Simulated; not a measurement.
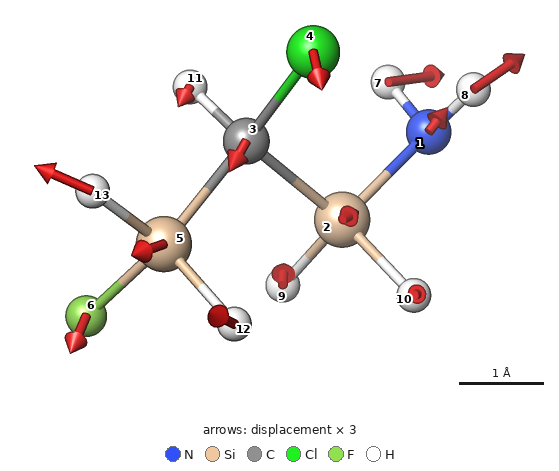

This is a relaxation of CH7ClFNSi2. The starting structure is drawn; red arrows show the displacements, magnified 3 times. The two geometries are superimposed by the best rigid fit.

A ball-and-stick model, seen from a free direction.

The run was meant to prepare an end point of a later path (inversion) calculation, from a guessed geometry; whether the relaxed structure still is that end point isn't judged here.

All numbers below come from RKS B3LYP/def2-SVP. Settings: no spin polarisation; force threshold 0.015 eV/Å; at most 40 steps.

> Atoms of which element are displaced furthest, and by how much?

Hydrogen: up to 0.34 Å, against 0.22 Å for fluorine.

> What did the optimiser do to the structure, and how much energy did it gain?

The atom that moves furthest after the best rigid fit is H7 (0.34 Å). Largest moves by element: H 0.34 Å, F 0.22 Å, Cl 0.22 Å, Si 0.21 Å, C 0.16 Å, N 0.14 Å. Some distances before and after: Si2–Si5 2.934 → 3.263 Å, Si2–C3 1.808 → 1.915 Å, C3–Cl4 1.749 → 1.844 Å, Si5–H13 1.441 → 1.485 Å. Bond angles that change, for instance: Si2–C3–Si5 106.8° → 118.3°, Si2–N1–H8 109.2° → 119.9°, Si2–N1–H7 112.5° → 120.0°. Over 9 geometry steps the energy falls by 61.8 kJ/mol. The largest force component goes from 1.7 to 0.014 eV/Å. The run took 43 s on 2 threads of AMD EPYC 7B13 (Zen 3) (shared host), peak memory 0.36 GiB.
